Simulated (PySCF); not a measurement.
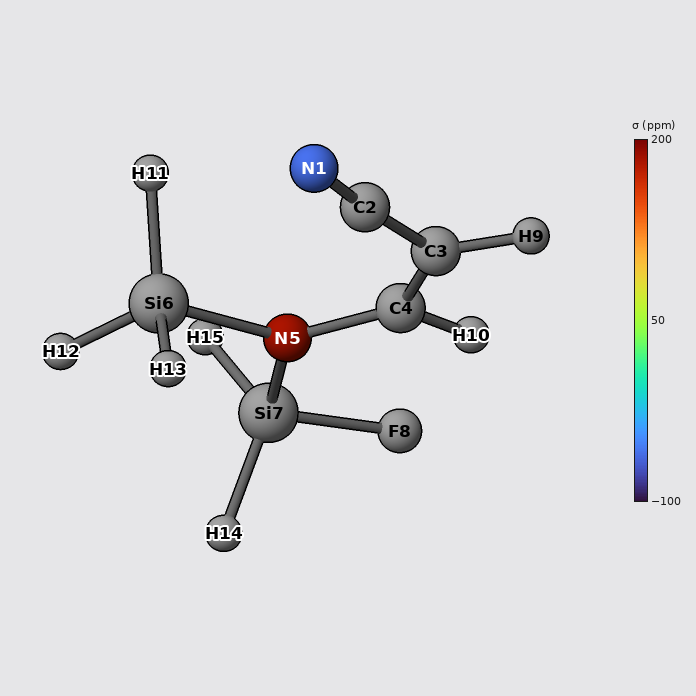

Atoms are coloured by their isotropic NMR shieldings (N only, the others grey). Computed geometry: GFN2-xTB optimisation. No frequency run is at hand to confirm it as a minimum. Method: GIAO PBE0/pcSseg-1 NMR shielding, non-relativistic, gas phase (PySCF 2.14.0).

Give the isotropic NMR shieldings of the N atoms atom by atom.

```json
{"atom": "N1", "σ (ppm)": "−60.8"}
{"atom": "N5", "σ (ppm)": "182.5"}
```

The geometry is semi-empirical. Around Si such bond lengths and angles can be off by a tenth of an ångström or more and by several degrees, and values that hang on the shape move with them.

Timing: the PBE0/pcSseg-1 NMR shielding run behind this (15 atoms in its input) needed 39 s of wall time on one thread of Intel Xeon Platinum 8375C, with a peak memory of 0.88 GiB. The host was shared with other jobs.
